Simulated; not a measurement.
# CH8AlAsO: what the fields show

Input

```
crystal:
  periodic: [false, false, false]
  atoms:
    - {symbol: Al, position_ang: [-0.463542, 0.204882, 0.283424]}
    - {symbol: H, position_ang: [-1.814755, -0.218309, -0.689200]}
    - {symbol: C, position_ang: [0.787704, 1.338694, -0.668261]}
    - {symbol: O, position_ang: [-0.920235, 0.270299, 1.920984]}
    - {symbol: H, position_ang: [-1.202032, -1.129192, -0.553999]}
    - {symbol: As, position_ang: [0.128361, -2.395002, -0.094359]}
    - {symbol: H, position_ang: [0.472694, 2.385716, -0.650871]}
    - {symbol: H, position_ang: [0.878556, 1.031434, -1.713162]}
    - {symbol: H, position_ang: [1.781174, 1.284598, -0.214364]}
    - {symbol: H, position_ang: [-1.623679, 0.808461, 2.276045]}
    - {symbol: H, position_ang: [0.772630, -1.732680, 1.128022]}
    - {symbol: H, position_ang: [1.203025, -1.848802, -1.024258]}
basis:
  gaussian: {orbitals: def2-TZVPP}
hamiltonian: {xc: pbe0, dispersion: d4}
output: {orbitals: {seedname: orbitals}}
```

Command:

```sh
dft run in.yaml --threads 8 --pin off --events-out ev --progress --plain --max-ram 19148MiB
```

A transition-state structure; geometry: PBE0-D4/def2-TZVP.

Method: RKS PBE0-D4/def2-TZVPP.

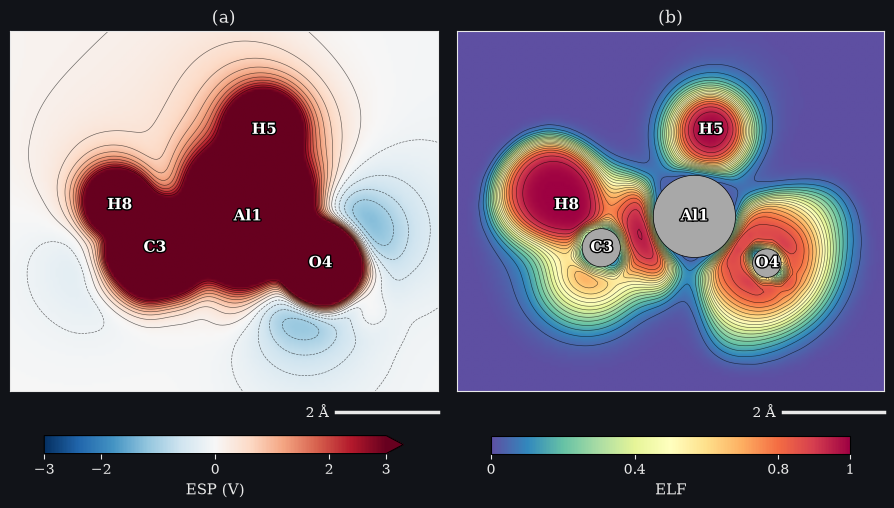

Figure 1. (a) molecular electrostatic potential; (b) electron localisation function on the plane of atoms C3, Al1 and O4. Grey discs cover the atomic cores in the ELF map.

> What does the map show?

- The section cuts through Al, C, O and H sites.
- Al–O (1.70 Å): the ELF peaks at about 0.85 in the valence shell of O, 0.7 Å from its nucleus, and is about 0.40 at the midpoint.
- C–Al (1.94 Å): the ELF peaks at about 0.95 between the atoms (a polar covalent bond).
- C–H (1.09 Å): the ELF climbs to about 1 towards the hydrogen, as it does in any bond to H: a covalent bond by its length.
- Al–H (1.74 Å): the ELF climbs to about 1 towards the hydrogen.
- The ELF also peaks beside O4, away from the bonds: lone-pair regions.
- In this plane, outside the dense part of the molecule, the potential is most negative (−1.3 V) near O4.

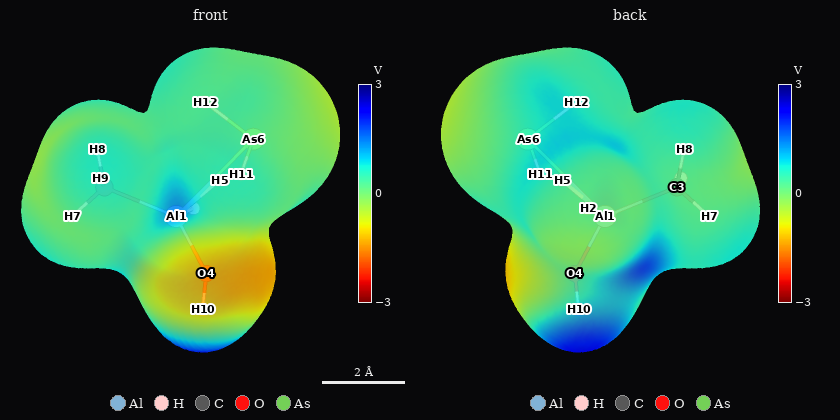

Figure 2. The electrostatic potential painted on the density surface at 0.002 e/bohr³, seen from the front and from behind; red is negative and blue positive.

> Where is the surface potential most negative and most positive?

The most negative region (about −1.5 V, or −35 kcal/mol for a unit charge) lies over O4, the most positive (about +2.3 V, or +53 kcal/mol for a unit charge) over H10. O4 is a likely acceptor of a hydrogen bond.

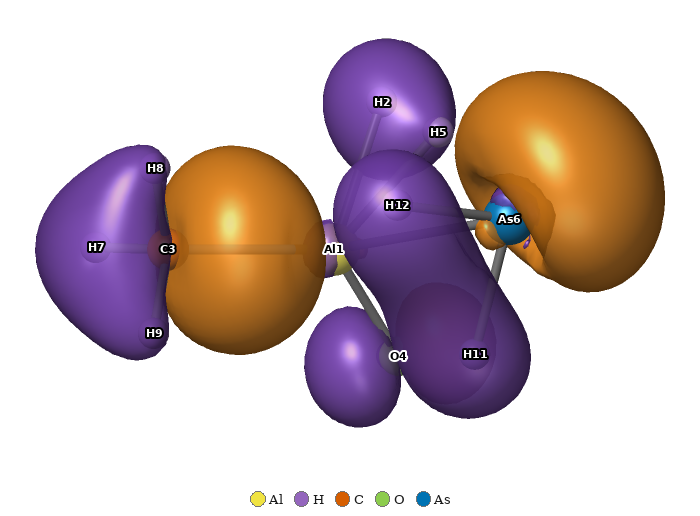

Figure 3. The HOMO−1 at ±0.1 Å⁻³ᐟ² (orange and purple are the two phases), seen from one side.

> Where does this orbital lie, and at what energy?

It lies mainly on As6 (about 30 %), C3 (about 25 %), Al1 (about 10 %) and O4 (about 10 %). Its energy is −8.01 eV.

Time and hardware: the PBE0-D4/def2-TZVPP run behind this (12 atoms in its input) took 2.3 s (wall time) on 8 threads of Arm Neoverse V1. The host was shared, so the time is rough. The program was a development build.
